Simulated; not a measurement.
# BClFH3O: the cost of one run

All numbers below are computed with an electronic-structure code (RKS PBE0/def2-SVP).

### 1 The starting structure

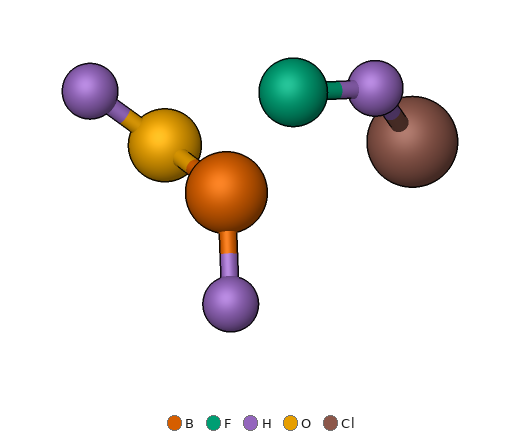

Start, viewed from a chosen angle; boron orange, fluorine teal, hydrogen purple, oxygen amber, chlorine brown.

Coordinates:

```xyz
7

B     0.0000    0.0000    0.0000
F     0.0000    0.0000    1.6700
H     1.0305    0.0000   -0.5950
O    -1.2211    0.0000   -0.7050
H    -1.7308   -0.8467   -0.4965
Cl   -0.2702    2.0319    0.6811
H    -0.1408    1.0586    1.6505
```

### 2 Pulling towards end A

Springs on the bonds that form and break draw the guess towards this end; the thresholds are loose.

input.yaml reads:

```yaml
crystal:
  periodic: [false, false, false]
  atoms:
    - { symbol: B, position_ang: [0.0, 0.0, 0.0] }
    - { symbol: F, position_ang: [0.0, 0.0, 1.67] }
    - { symbol: H, position_ang: [1.0305, 0.0, -0.595] }
    - { symbol: O, position_ang: [-1.2211, 0.0, -0.705] }
    - { symbol: H, position_ang: [-1.7308, -0.8467, -0.4965] }
    - { symbol: Cl, position_ang: [-0.2702, 2.0319, 0.6811] }
    - { symbol: H, position_ang: [-0.1408, 1.0586, 1.6505] }
basis:
  gaussian: { orbitals: def2-SVP }
hamiltonian:
  xc: pbe0
relax:
  f_tol: 0.15
  max_steps: 25
  restrain:
    - { distance: [0, 5], at: 3.06, k: 30.0 }
    - { distance: [6, 1], at: 2.12, k: 30.0 }
    - { distance: [0, 1], at: 1.32, k: 30.0 }
    - { distance: [6, 5], at: 1.37, k: 30.0 }
```

Launch:

```sh
$ dft run input.yaml --threads 1 --pin off --max-ram 2048MiB --backend cpu --events-out ev --progress --plain --runs-dir out
```

What time and memory should one allow on 1 thread of Arm Neoverse V2, shared host?

About 21 s, with a peak of 0.16 GiB.
